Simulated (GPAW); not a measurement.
BaBr2 (2H monolayer), treated twice.

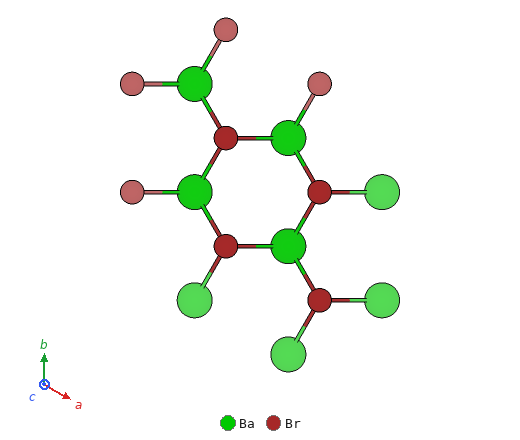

The structure (barium green, bromine red). 2×2×1 cells are drawn. Some periodic images of atoms are drawn too.

The cell holds 3 atoms: 1 Ba and 2 Br. Its edges and angles: a = 4.687 Å, b = 4.687 Å, c = 15.200 Å, α = 90.0°, β = 90.0°, γ = 120.0°. Vacuum lies along c.

```
Ba Br
1.0
     4.68678    0.00000    0.00000
    -2.34339    4.05887    0.00000
     0.00000    0.00000   15.20000
Ba Br
1 2
Direct
  0.33333 0.66667 0.50000
  0.66667 0.33333 0.62113
  0.66667 0.33333 0.37887
```

The structure was relaxed with PBE. The runs that relaxed it are not among those shown. Spin-orbit coupling is left out unless a run names it.

The first (GPAW, one-shot HSE06 on PBE, PAW, 6×6×1 mesh, static) moved the gap on the mesh from 4.22 eV to 5.39 eV.

Q: What gap does the second give (GPAW, one-shot Hartree-Fock on PBE, PAW, 6×6×1 mesh, static)?

11.54 eV, that is +6.16 eV from the first. Without screening, exchange opens the gap far too much.

Wall times in the study that this comes from, which may hold more runs than are used here (GPAW, BaBr2, 3 atoms, cutoff 450 eV), all on 8 MPI ranks of Arm Neoverse V1, shared host:

| run | level | k-mesh | wall time |
| --- | --- | --- | --- |
| SCF | PBE | 9×9×1 | 8.1 s |
| hybrid levels | HSE06 on PBE | 6×6×1 | 4.6 s |
| hybrid levels | Hartree-Fock on PBE | 6×6×1 | 4.8 s |

Each time is that of one step. Some steps read the files of earlier runs, which need not all be listed here.

[Paths, hosts, dates, memory and timing lines, banners, echoed tables and standing remarks are left out of the program output.]

[Logs are printed without paths, hosts, clocks, repeated set-up lines and the standing remarks that a program may print on its own settings, such as how far it seeks lower states.]

[Runs of the session that timed out or met a known fault of the program may be left out.]

[Hosts, paths, dates, database ids (printed as entryN), source tags and the programs' standing remarks are cut or masked in the printed files.]
